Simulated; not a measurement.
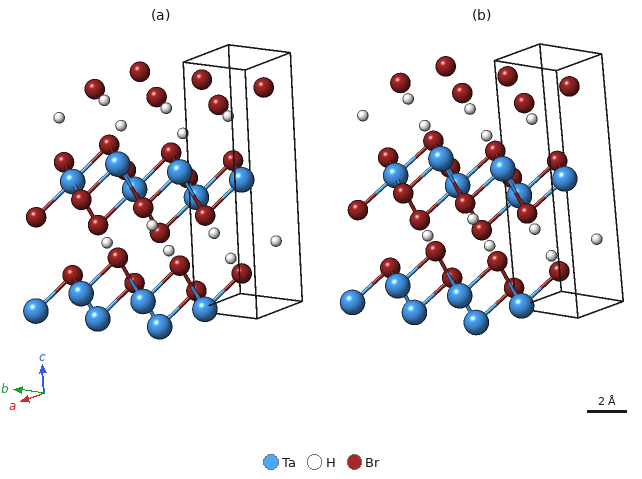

The structure of a crystal of TaHBr2 (a generated structure, set up in P1) (coarse preliminary run) before (left) and after (right) a relaxation, at one scale.

Style: ball-and-stick. Shown: the cell of the calculation, repeated 2 × 3 × 1 with one cell outlined, from a free direction.

These are results of DFT PBE, scalar-relativistic, plane waves, PAW, not measurements. (plane-wave cutoff 420 eV; k-point mesh 6 × 6 × 2; occupations gaussian; smearing width 0.1 eV; no spin polarisation; cell and atoms relaxed; force threshold 0.04 eV/Å; at most 70 steps)

**Describe what moved and what it gained.**

The largest move relative to the cell is that of an H atom, 0.57 Å roughly along [2 1 0]. Largest moves by element: H 0.57 Å, Br 0.53 Å, Ta 0.38 Å. The drawn cell changes as follows: a 3.320 → 3.327 Å (+0.2 %), b 3.323 → 3.327 Å (+0.1 %), c 14.555 → 14.398 Å (−1.1 %), α 87.5° → 83.2°, β 84.8° → 83.2°; the volume changes by −1.3 %. Some distances before and after: Br–Ta 2.701 → 2.665 Å, Br–Ta 2.677 → 2.666 Å, Ta–Ta 3.323 → 3.327 Å. Within 0.06 Å the space group is P1 at the start and R-3m at the end; at a tighter tolerance small leftover displacements or strains of the cell lower it. After 8 accepted moves (9 points after the start) the energy has fallen by 80.9 meV per cell of the calculation. The largest force component goes from 0.073 to 0.018 eV/Å. Pressure: −0.30 GPa at the start and 0.03 GPa at the end. The SCF was repeated once at an unchanged geometry on a basis and grid sized afresh for the cell, which shifted the energy by 0.2 meV per cell of the calculation at most. Cost: 3.5 min on 1 thread of Arm Neoverse V1, with other jobs on the host, peak memory 0.44 GiB.
